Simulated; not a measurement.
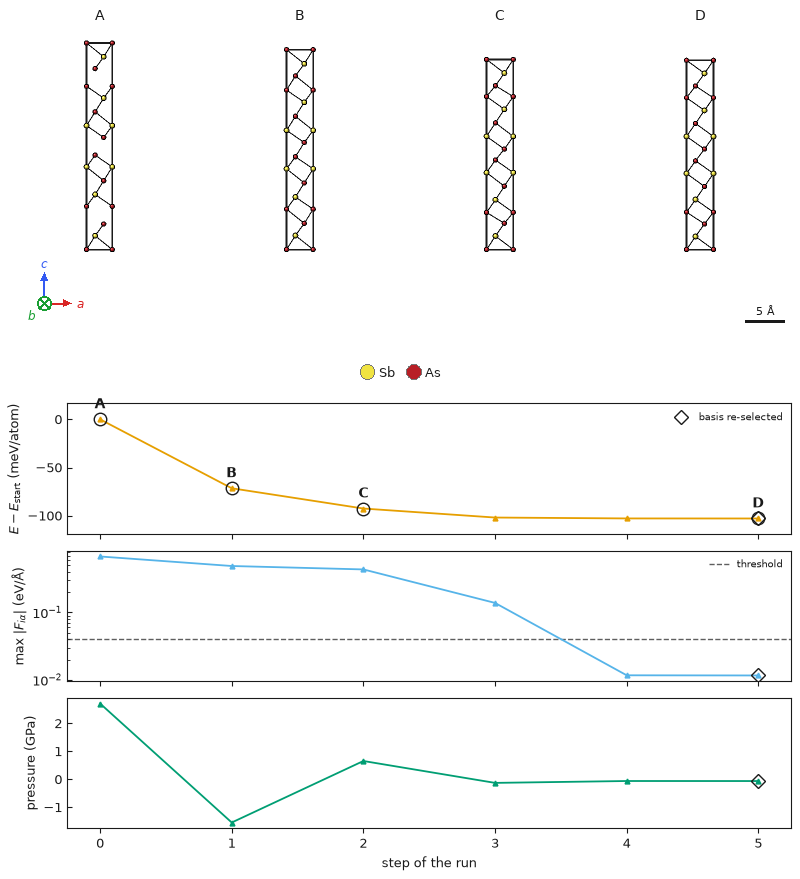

Frames of a relaxation of solid Sb₂As₃ (built on the tetradymite_166 type) (coarse preliminary run), marked on the history of the run. A ball-and-stick model of the conventional cell (3 times the calculation's cell), seen along the b axis. Lengths and directions refer to the drawn axes.

Case: tetradymite type (R-3m, No. 166).

Theory: DFT PBE, scalar-relativistic, plane waves, PAW.

The input:
```yaml
crystal:
  lattice:
    - [1.9540549319, 1.1281741409, 9.0580358148]
    - [-1.9540549319, 1.1281741409, 9.0580358148]
    - [0.0, -2.2563482819, 9.0580358148]
  atoms:
    - { symbol: Sb, position: [0.4, 0.4, 0.4] }
    - { symbol: Sb, position: [0.6, 0.6, 0.6] }
    - { symbol: As, position: [0.0, 0.0, 0.0] }
    - { symbol: As, position: [0.2095, 0.2095, 0.2095] }
    - { symbol: As, position: [0.7905, 0.7905, 0.7905] }
basis:
  ecutwfc: 420
kpoints:
  mp_grid: { grid: [6, 6, 6] }
hamiltonian:
  xc: pbe
scf:
  occupations: { method: gaussian, width: 0.1 }
  lower_state_search: "off"
output:
  forces: true
  stress: true
  eigenvalues: true
relax:
  adjacent_minimum: "off"
  f_tol: 0.04
  max_steps: 70
  cell: { stress_tol: 0.4 }
```

Command:
```bash
dft run input.yaml --threads 1 --pin off --max-ram 2560MiB --backend cpu --events-out ev --progress --plain --runs-dir out
```

### What happens along the run?

The largest moves relative to the cell, 0.29 Å, are those of As4 and As5. As4 goes along −c. Largest moves by element: As 0.29 Å, Sb 0.06 Å. Cell: a = b 3.908 → 4.087 Å (+4.6 %), c 27.174 → 24.892 Å (−8.4 %). Volume +0.2 %. Some distances before and after: As4–As5 3.242 → 2.821 Å, Sb1–As5 2.739 → 2.886 Å, Sb1–As3 2.894 → 2.917 Å. Among the angles between lasting bonds that change: As3–Sb2–As3 85.0° → 89.0°, Sb1–As3–Sb2 95.0° → 91.0°, Sb1–As3–Sb1 85.0° → 89.0°. The space group stays R-3m (No. 166). After 4 accepted moves (5 points after the start) the energy has fallen by 103 meV per atom. Largest force component: 0.68 eV/Å at the start, 0.012 eV/Å at the end. The pressure goes from 2.71 to −0.06 GPa. The SCF was repeated once at an unchanged geometry on a basis and grid sized afresh for the cell, which shifted the energy by 0.1 meV per atom at most. Cost: 83 s on 1 thread of Intel(R) Xeon(R) Platinum 8259CL CPU @ 2.50GHz (Skylake/Cascade Lake), with other jobs on the host, peak memory 0.51 GiB. Energy changes below include the shifts from bases selected anew. From step 0 to 1: As atoms move most (0.19 Å), volume +3.5 %, energy −71.5 meV per atom. From step 1 to 2: As atoms move most (0.18 Å), volume −4.1 %, energy −21.0 meV per atom. From step 2 to 5: Sb and As atoms move most (0.06 Å), volume +0.9 %, energy −10.3 meV per atom.

```csv
step,"E − E(0), meV/atom","largest force component, eV/Å","pressure, GPa","volume, Å³/atom",note
0,0.00,0.6783,2.71,23.962,
1,-71.51,0.4897,-1.54,24.812,
2,-92.54,0.4356,0.65,23.788,
3,-101.88,0.1386,-0.13,24.045,
4,-102.81,0.0117,-0.06,24.011,
5,-102.87,0.0116,-0.06,24.011,"same geometry, new basis"
```
